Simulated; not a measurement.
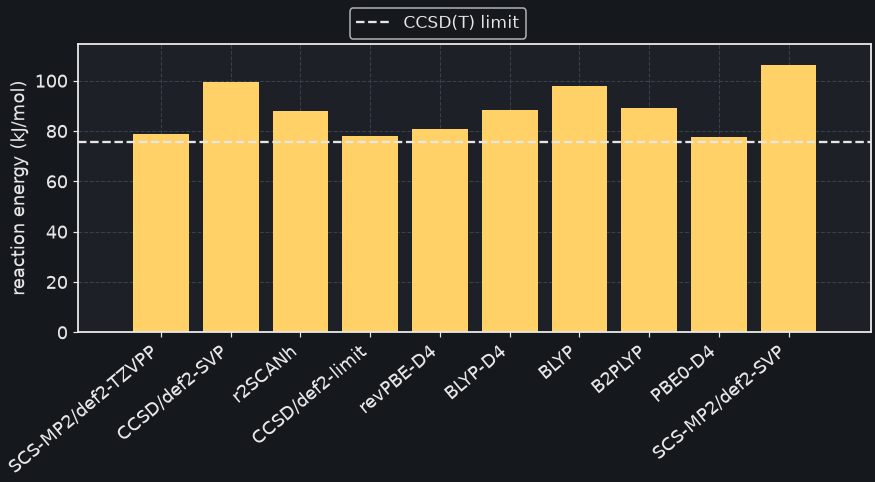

Electronic reaction energy of InHF₂ ([F][InH][F]) + C₂H₆ (CC) → C₂H₆FIn (C[CH2][InH][F]) + HF (F) (SMILES in brackets) at several levels (functionals in def2-TZVPP unless a basis is named), isolated molecules at PBE0-D4 triple-zeta geometries, minima by their frequencies, no zero-point or thermal terms. The line is frozen-core CCSD(T) at the basis limit (MP2 extrapolated from triple and quadruple zeta, plus CCSD(T) less MP2 in a smaller set). B2PLYP holds a correlation term that converges slowly with the basis, so part of the distance to the limit is basis error. No dispersion term is added to r2SCANh, BLYP and B2PLYP. The distance of SCS-MP2/def2-TZVPP, CCSD/def2-SVP and SCS-MP2/def2-SVP to the limit includes basis error. Core potentials past Kr.

Q: Which level comes closest to the line (CCSD(T) limit), and which misses most?

A: Closest PBE0-D4 (77.6 kJ/mol), against 75.4 kJ/mol; farthest SCS-MP2/def2-SVP (106.1 kJ/mol).

Q: Give the values.

A:
```tsv
level	kJ/mol	less CCSD(T) limit
SCS-MP2/def2-TZVPP	78.9	3.5
CCSD/def2-SVP	99.3	23.9
r2SCANh	88.0	12.6
CCSD/def2-limit	77.8	2.4
revPBE-D4	80.9	5.5
BLYP-D4	88.5	13.1
BLYP	97.8	22.4
B2PLYP	88.9	13.5
PBE0-D4	77.6	2.2
SCS-MP2/def2-SVP	106.1	30.6
CCSD(T) limit	75.4	0.0
```

Caveats: outer-core shells are correlated without core-valence functions, which makes the correlated values less sure; spin-orbit coupling is left out, and with In it can shift these values; one conformer of each flexible molecule.
